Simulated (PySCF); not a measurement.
## A study: CBr₂F₂, SMILES `FC(F)(Br)Br`

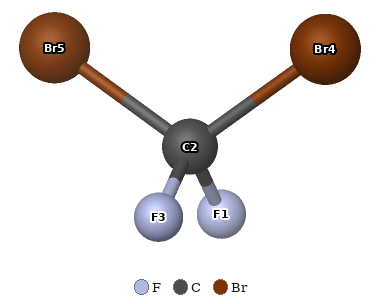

The molecule, with its atoms numbered as below. No frequency check shows the geometry to be a minimum.

Coordinates in Å:

```
F1      -0.0006    1.4448   -1.0712
C2       0.0002    0.6702   -0.0000
F3       0.0006    1.4448    1.0712
Br4     -1.6064   -0.4289    0.0001
Br5      1.6064   -0.4290   -0.0001
```

Part 1: Bonding charge

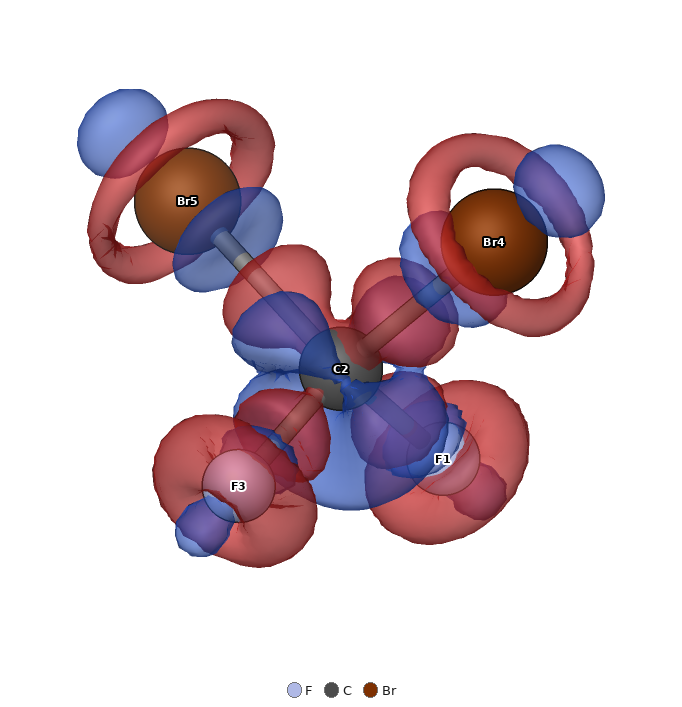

Deformation density (molecule less spherical, spin-averaged free atoms at the same positions), surfaces at ±0.09 e/Å³; red: gain, blue: loss.

Method: PBE0/def2-TZVP; geometry: GFN2-xTB; program: PySCF.

**Describe the bonding that the map shows.**

C2–Br5 and C2–Br4: +0.23 e/Å³ at the bond critical point (bond length 1.95 Å, Mayer order 1.1). F1–C2 and C2–F3: +0.18 e/Å³ at the bond critical point (bond length 1.32 Å, Mayer order 1.2). In all, 1.1 electrons gather in the regions of gain relative to the promolecule.

Part 2: Electrostatic potential

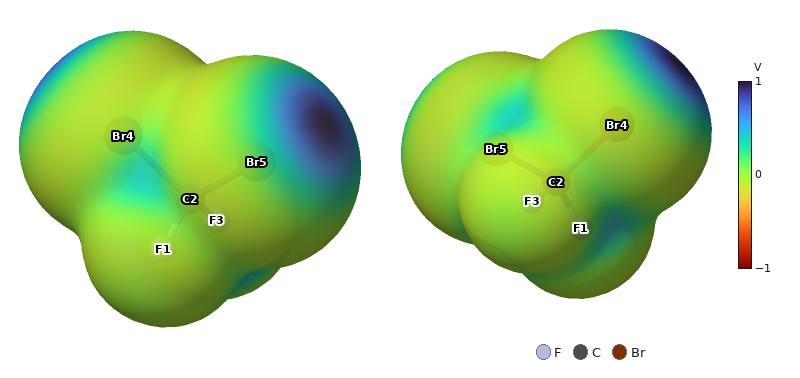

Electrostatic potential on the surface of electron density 0.001 a.u. (back view left, front view right).

**Where are the extremes of the potential on the surface?**

Highest: 0.97 V, 2.0 Å from Br5, and at like points elsewhere. Further maxima include 0.52 V, off the C2–F3 bond (1.9 to 2.0 Å from its atoms), and at like points elsewhere; 0.43 V, off the C2–F3 bond (2.0 to 2.1 Å from its atoms). Lowest: −0.13 V, 2.2 Å from Br4. Further minima include −0.11 V, 2.2 Å from Br4, and at like points elsewhere. The surface is sampled at points, so like sites can differ by a few per cent and only the strongest of them is named.

**Does Br5 carry a σ-hole?**

Yes: a local maximum of +0.97 V lies on the extension of the C2–Br5 bond.

**What volume does the surface enclose, and what is the dipole moment?**

About 110 Å³; the dipole moment is 0.4 D.

Part 3: In an electric field

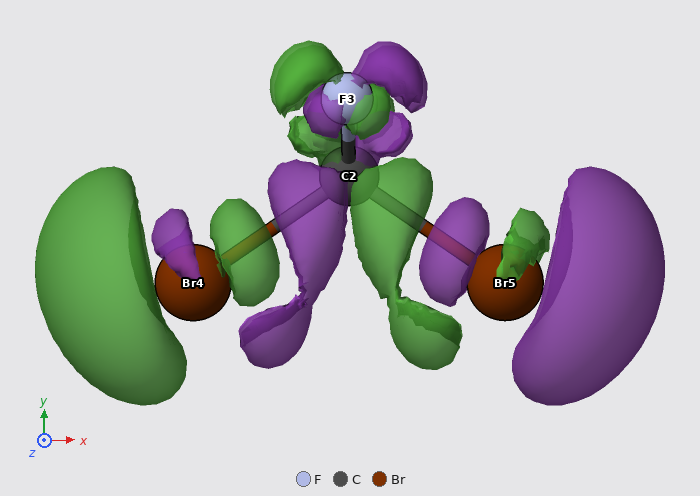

Change of the electron density in a uniform field of 0.21 V/Å, surfaces at ±0.002 e/Å³ (purple: gain, green: loss).

Computed with PySCF, PBE0/def2-TZVP, geometry: GFN2-xTB. A basis without diffuse functions makes polarisabilities too small.

The field was applied in both directions; the picture shows the one opposite to the script's first.

**Along which Cartesian direction does the field point?**

Along −x: electrons gather on the +x side, against the field.

**What dipole is induced, and what polarisability does it imply?**

The induced dipole is 0.71 D (along the field); α along this axis, from the fields in both directions, is 70 bohr³ (10.3 Å³).

Part 4: Removing or adding an electron

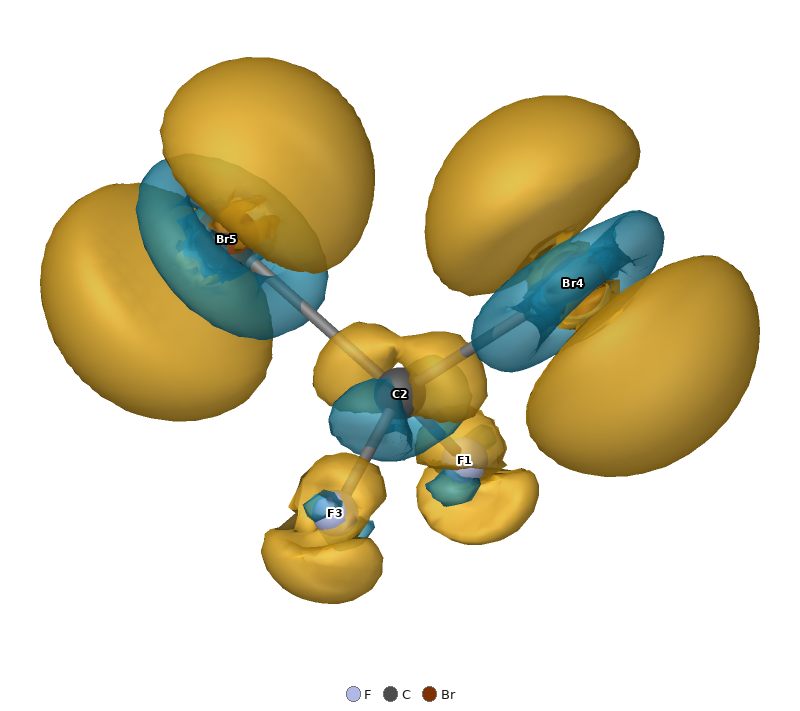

Fukui function f⁻ = ρ(N) − ρ(N−1) at fixed geometry, surfaces at ±0.02 e/Å³ (yellow positive, teal negative).

**Which atoms respond most to the removal of an electron?**

f⁻ (Hirshfeld-condensed) is largest on Br4 and Br5 (0.43 each); the vertical ionisation energy is 10.80 eV (the stability of the cation's solution wasn't checked). Condensed values hint at sites of electrophilic attack but needn't mark the atom that reacts. Orbital relaxation makes it negative in places (0.12 e in all).

| atom | f⁻ | charge |
| --- | --- | --- |
| F1 | +0.05 | −0.07 |
| C2 | +0.03 | +0.18 |
| F3 | +0.05 | −0.07 |
| Br4 | +0.43 | −0.02 |
| Br5 | +0.43 | −0.02 |

Cost: 3 timed runs behind this (inputs of 5 atoms) needed 51 s to 2.3 min of wall time each, on one thread of Arm Neoverse N1. The hosts were shared, so the times are rough.
